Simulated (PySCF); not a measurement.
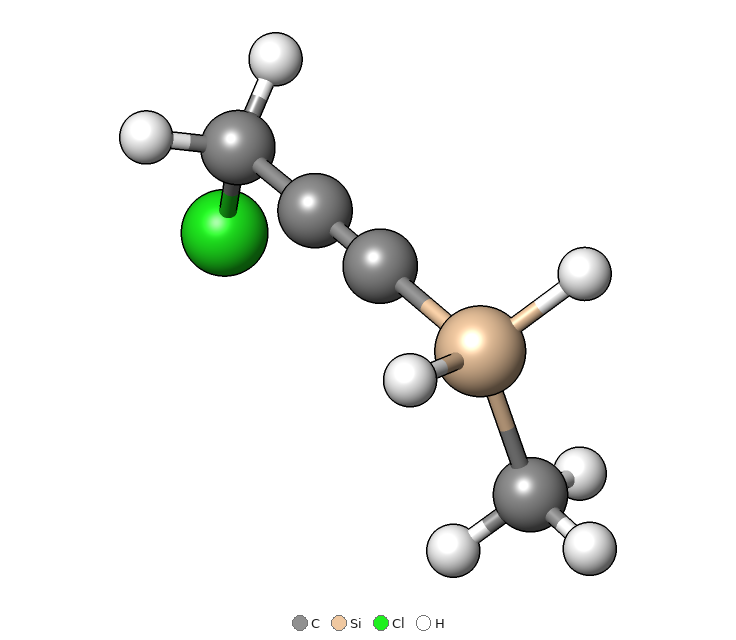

Source: calculation with PySCF.

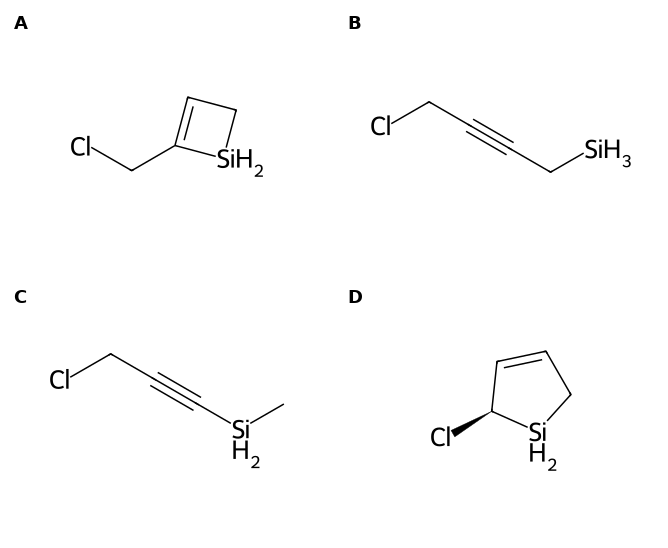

**Which structural formula matches the 3D model?**

C, `C[SiH2]C#CCCl`.

Run times: 4 timed runs behind this (inputs of 13 atoms) took 82 s to 1.9 min of wall time each, on one thread of Intel Xeon at 2.5 GHz. The hosts were shared, so the times are rough.
